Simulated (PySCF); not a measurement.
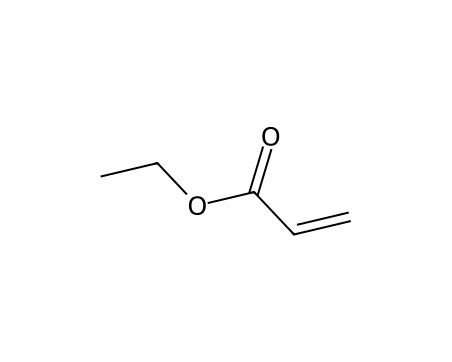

(Drawn from a calculation with PySCF.)

2D structure.

> Transcribe the drawing into SMILES.

C=CC(=O)OCC

> Give the formula, hydrogens included.

C5H8O2.

> An optimisation with GFN2-xTB gave a structure of which point group?

Cs. Other conformers may differ.

Timing: the TDDFT PBE0/def2-SVPD run behind this (15 atoms in its input) took 27 s of wall time on one thread (processor not recorded).
